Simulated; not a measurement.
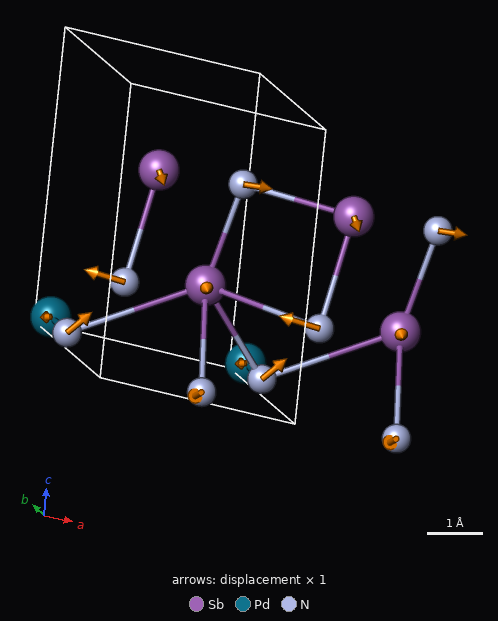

This is a relaxation of a crystal of Sb2PdN4 (built on the K2MgH4-139 type type). The starting structure is drawn; orange arrows show the displacements (the part carried along by the change of the cell is left out), at their true length.

Style: ball-and-stick. Shown: the cell of the calculation, reduced to other axes, repeated 2 × 1 × 1 with one cell outlined, slightly off an axis. Lengths and directions refer to the drawn axes.

Case: shaken.

All numbers below come from an electronic-structure code, DFT, PBEsol, plane waves, PAW.

The input:
```yaml
crystal:
  lattice:
    - [-1.9912083748, 2.0230457722, 5.807437635]
    - [1.8979312084, -1.9094245858, 5.7367617603]
    - [2.0010636061, 1.9192798172, -5.7686249687]
  atoms:
    - { symbol: Sb, position: [0.6684411205, 0.6154477738, -0.0261728403] }
    - { symbol: Sb, position: [0.3308682828, 0.4215935226, 0.051358591] }
    - { symbol: Pd, position: [0.0229227794, 0.0423343478, 0.0959254324] }
    - { symbol: "N", position: [-0.041504355, 0.5047024923, 0.4896777853] }
    - { symbol: "N", position: [0.4253348957, -0.0276464807, 0.4430225525] }
    - { symbol: "N", position: [0.9064806914, 0.7835276363, 0.0136014267] }
    - { symbol: "N", position: [0.2120580627, 0.2503407713, 0.1100996077] }
kpoints:
  mp_grid: { grid: [6, 6, 6] }
hamiltonian:
  xc: pbesol
scf:
  occupations: { method: fermi_dirac, width: 0.05 }
relax:
  f_tol: 0.01
  cell: {}
  max_steps: 120
```

Launched with:
```bash
dft run input.yaml --threads 4 --pin off --max-ram 4608MiB --backend cpu --events-out ev --progress --plain --runs-dir out
```

Q: Atoms of which element are displaced furthest, and by how much?

A: Nitrogen: up to 0.82 Å, against 0.33 Å for antimony.

Q: What happened in the run?

A: The largest move relative to the cell is that of N6, 0.82 Å roughly along −a. By element the largest moves are N 0.82 Å, Sb 0.33 Å, Pd 0.26 Å. Cell: a 3.899 → 3.989 Å (+2.3 %), b 3.943 → 3.932 Å (−0.3 %), c 6.337 → 6.293 Å (−0.7 %), α 107.0° → 103.9°, β 106.9° → 104.8°, γ 90.3° → 93.6°. Volume +3.5 %. Near-neighbour distances that change, for instance: Sb2–N4 2.535 → 3.352 Å, Sb2–N6 2.748 → 2.109 Å, Sb1–N5 2.734 → 3.278 Å, Sb1–N4 2.640 → 2.155 Å. Near contacts open, among them: Sb2–N4 (2.54 → 3.35 Å). Among the angles between lasting bonds that change: Sb1–N6–Pd3 161.2° → 121.0°, N5–Sb2–N7 130.7° → 98.2°, Sb2–N7–Pd3 173.7° → 144.3°. The space group stays P1 (No. 1). The energy falls by 601 meV per atom in 18 accepted moves (23 points after the start). Largest force component: 11 eV/Å at the start, 0.0037 eV/Å at the end. Pressure: 22.88 GPa at the start and −0.01 GPa at the end. The line search rejected the trial steps at points 4, 9, 14 of the run, counted from 0. The SCF was repeated twice at an unchanged geometry on a basis and grid sized afresh for the cell, which shifted the energy by 2.2 meV per atom at most.

The PBEsol relaxation behind this (7 atoms in its input) took 4.3 min (wall time) on 4 threads of Arm Neoverse V1, with a peak memory of 0.6 GiB. The host was shared, and the program was a development build.
